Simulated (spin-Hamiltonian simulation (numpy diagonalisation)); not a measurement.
# A nitrogen-centred radical: resonance fields against angle

Each point is a computed resonance of a nitrogen-centred radical at 9.5 GHz for one direction of the field in the zx plane. Spin S = 1/2; g = 2.0092, 2.0065 and 2.0022 along x, y and z; A(¹⁴N) = 12.1, 14.1 and 102 MHz along x, y and z.

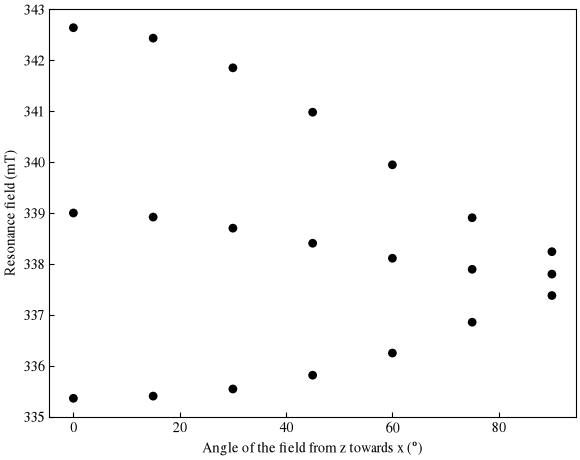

The ¹⁴N nucleus, with spin 1, splits the resonance into three. With the field along z the lines run from 335.4 to 342.6 mT, so |A| = g μ_B ΔB/h = 102 MHz for a mean step of 3.64 mT. With the field along x the lines run from 337.4 to 338.2 mT, so |A| = g μ_B ΔB/h = 12.1 MHz for a mean step of 0.43 mT.
